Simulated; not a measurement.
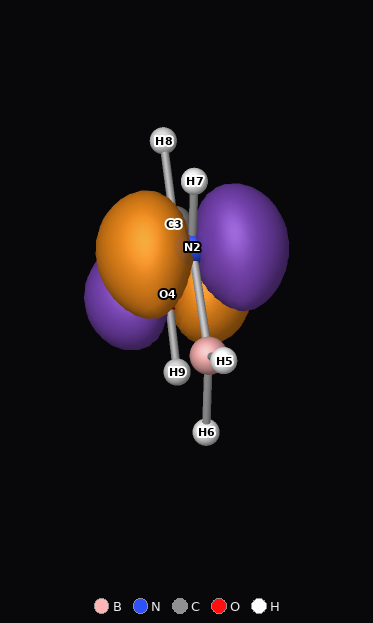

Figure. CH5BNO (charge +1). The HOMO−1 at ±0.2 Å⁻³ᐟ² (orange and purple are the two phases), seen at an oblique angle.

The calculation used RKS r2SCAN/6-31G.

```xyz
9

B    -0.0768    1.0163   -0.9141
N     0.5049   -0.2562   -0.4383
C     0.1827   -0.9209    0.6725
O    -0.7148   -0.5579    1.5421
H     0.3370    1.4600   -1.9251
H    -0.9275    1.5251   -0.2553
H     1.2349   -0.6953   -1.0008
H     0.6773   -1.8521    0.9302
H    -1.2176    0.2810    1.3887
```

Question: What is the character of this orbital?

Answer: Its weight (Hirshfeld) is mainly on N2 (about 45 %) and O4 (about 35 %); it changes sign across the molecular plane (π type). Its energy is −15.06 eV.

Timing: the r2SCAN/6-31G relaxation behind this (9 atoms in its input) took 7.8 s of wall time on one thread of AMD EPYC 9R45 (Zen 5), with a peak memory of 0.18 GiB. The host was shared, so the time is rough. The program was a development build.
